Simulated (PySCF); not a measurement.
Consider CH8BPSi (SMILES CBP[SiH3]).

```yaml
atoms:
  - { symbol: C, position_ang: [2.1765, 0.1512, 0.0491] }
  - { symbol: B, position_ang: [0.8236, -0.4955, -0.4300] }
  - { symbol: P, position_ang: [-0.5624, -0.9186, 0.7169] }
  - { symbol: Si, position_ang: [-2.3146, 0.1545, -0.1319] }
  - { symbol: H, position_ang: [2.3617, 1.0797, -0.4922] }
  - { symbol: H, position_ang: [3.0195, -0.4993, -0.1851] }
  - { symbol: H, position_ang: [2.2170, 0.3757, 1.1137] }
  - { symbol: H, position_ang: [0.6969, -0.8155, -1.5534] }
  - { symbol: H, position_ang: [-0.2915, -0.1091, 1.8030] }
  - { symbol: H, position_ang: [-2.6778, -0.5413, -1.3650] }
  - { symbol: H, position_ang: [-2.0786, 1.5734, -0.4263] }
  - { symbol: H, position_ang: [-3.3692, 0.0441, 0.8750] }
```

Geometry: GFN2-xTB.

The calculation used PySCF, PBE0/pcSseg-1, SCF density, gas phase, non-relativistic.

> Predict the electron density and electron localisation function between the atoms.

C–B (1.57 Å): ρ is about 1.4 e/Å³ halfway; the ELF peaks at about 1 between the atoms: a covalent bond.
B–P (1.85 Å): the density is about 1.1 e/Å³ at the midpoint; the ELF peaks at about 0.95 between the atoms; localised, covalent bonding.
C–H (1.09 Å): ρ at the midpoint is about 2 e/Å³; the ELF climbs to about 1 towards the hydrogen, as it does in any bond to H (a covalent bond by its length).
B–H (1.17 Å): ρ is about 1.3 e/Å³ halfway; the ELF climbs to about 1 towards the hydrogen (a covalent bond by its length).

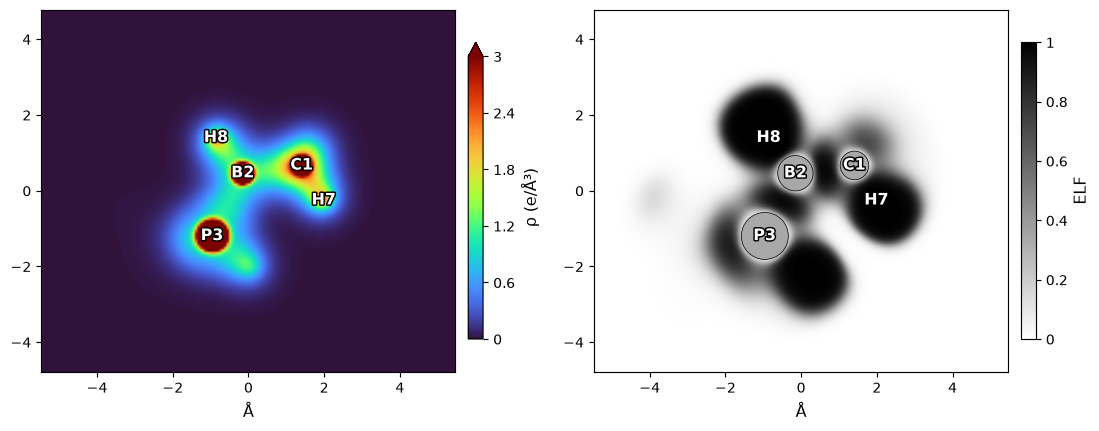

Computed electron density and electron localisation function on the plane of atoms C1, B2 and H8, in this order. Grey discs cover the atomic cores in the ELF map. 

Cost: a run of the PBE0/pcSseg-1 NMR shielding calculation behind this (12 atoms in its input) took 17 s of wall time on one thread of Arm Neoverse V1, with a peak memory of 0.58 GiB. The host was shared, so the time is rough.
